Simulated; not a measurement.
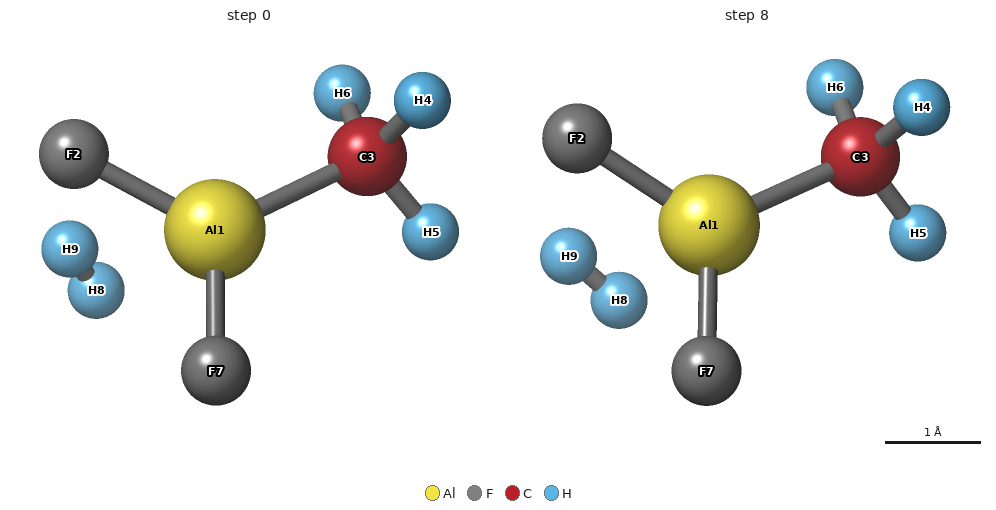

The structure of CH$_{5}$AlF$_{2}$ before (left) and after (right) a relaxation, at one scale.

Style: ball-and-stick. Shown from a free direction.

The run was meant to prepare an end point of a later path (reaction) calculation, from a guessed geometry; whether the relaxed structure still is that end point isn't judged here.

Method: RKS revPBE-D4/6-31G* in the program. Settings: no spin polarisation; force threshold 0.03 eV/Å; at most 50 steps.

> What changed between the two?

F2 moves most after the best rigid fit: 0.32 Å. Largest moves by element: F 0.32 Å, H 0.29 Å, Al 0.08 Å, C 0.06 Å. Near-neighbour distances that change, for instance: H8–H9 0.713 → 0.750 Å, Al1–F2 1.685 → 1.676 Å. Over 8 geometry steps the energy falls by 0.075 eV. Largest force component: 1.3 eV/Å at the start, 0.021 eV/Å at the end. Cost: 11 s on 1 thread of Intel(R) Xeon(R) 6975P-C (Granite Rapids) (shared host), peak memory 0.17 GiB.
